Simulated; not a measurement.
**Single-point calculation of C5H12O**

- system: C5H12O
- method: B3LYP/6-31G*, RKS

The geometry comes from this level: PBE0-D4/def2-TZVP.

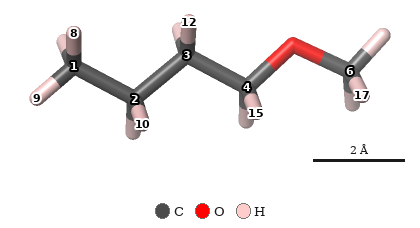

Fig. 1: The structure as given in the input (stick view, seen on its broad side; atoms are numbered from 1 in the order of the input). Bond lengths as drawn: C–C 1.51 to 1.52 Å, C–H 1.09 to 1.10 Å and C–O 1.40 Å.

The input
```yaml
crystal:
  periodic: [false, false, false]
  atoms:
    - {symbol: C, position_ang: [-1.561500, -1.022650, 2.273880]}
    - {symbol: C, position_ang: [-0.333870, -0.480800, 1.562470]}
    - {symbol: C, position_ang: [-0.585840, -0.197650, 0.090930]}
    - {symbol: C, position_ang: [0.635810, 0.340100, -0.613830]}
    - {symbol: O, position_ang: [0.327680, 0.576600, -1.962840]}
    - {symbol: C, position_ang: [1.418500, 1.078540, -2.679580]}
    - {symbol: H, position_ang: [-1.898320, -1.958350, 1.819220]}
    - {symbol: H, position_ang: [-2.392190, -0.313630, 2.219680]}
    - {symbol: H, position_ang: [-1.359950, -1.219100, 3.329290]}
    - {symbol: H, position_ang: [0.001180, 0.437760, 2.058090]}
    - {symbol: H, position_ang: [0.491370, -1.195730, 1.659860]}
    - {symbol: H, position_ang: [-1.401220, 0.525530, -0.017580]}
    - {symbol: H, position_ang: [-0.910600, -1.112200, -0.416730]}
    - {symbol: H, position_ang: [1.468590, -0.378630, -0.536790]}
    - {symbol: H, position_ang: [0.973610, 1.273750, -0.134030]}
    - {symbol: H, position_ang: [1.096110, 1.232790, -3.709750]}
    - {symbol: H, position_ang: [1.766070, 2.037490, -2.268760]}
    - {symbol: H, position_ang: [2.264580, 0.376210, -2.673520]}
basis:
  gaussian: {orbitals: "6-31G*"}
hamiltonian: {xc: {name: B3LYP}}
accuracy: high
output: {orbitals: {seedname: orbitals}}
```

Machine: 1 thread of Arm Neoverse V2, 24 GiB of memory available, shared host.

Run as:
```bash
dft run in.yaml --threads 1 --pin off --max-ram 3480MiB --events-out events.jsonl --progress --plain --runs-dir runs
```

What the program printed
```
Functional definition: B3LYP
  name "B3LYP"
  parameter a0 = 0.2
  parameter ax = 0.72
  parameter ac = 0.81
  exchange = (1 - a0 - ax)*slater_x + ax*b88_x + a0*exact_x
  correlation = (1 - ac)*vwn_rpa_c + ac*lyp_c
2844 factors; integrals over basis functions are off by at most 1.3e-8 eV
mean field evaluation 1: about -7418.5825 eV, gradient 6.2e1 eV
mean field evaluation 2: about -7415.1218 eV, gradient 7.3e1 eV
mean field evaluation 4: about -7427.6241 eV, gradient 3.5e0 eV
mean field evaluation 8: about -7427.9153 eV, gradient 2.6e-1 eV
mean field evaluation 16: about -7427.9155 eV, gradient 4.7e-5 eV
mean field -7427.91546129 eV, -272.9708583805 hartree, gradient 3.2e-8 eV, S^2 0.000000; 0 other end points of the search recorded, 0 dependent functions left out
reference -7427.91550617 eV, -272.9708600299 hartree; 25, 25 occupied and 89, 89 virtual orbitals, 2844 factors
Total energy: -7427.91550617 eV, -272.9708600299 hartree
```

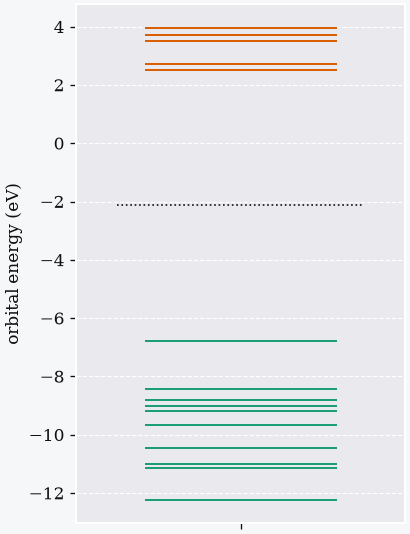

Fig. 2: Orbital energies near the frontier; the dotted line parts filled from empty levels, and levels within 0.02 eV of each other stand side by side. Highest filled −6.78 eV, lowest empty 2.51 eV, 9.29 eV apart.

Results in brief

| quantity | value |
| --- | --- |
| outcome | converged |
| total energy | −272.970860 hartree |
| basis functions | 114 |
| SCF solution under orbital rotations | stable |
| HOMO | −6.78 eV |
| LUMO | 2.51 eV |
| wall time | 17 s |
| peak memory | 0.48 GiB |
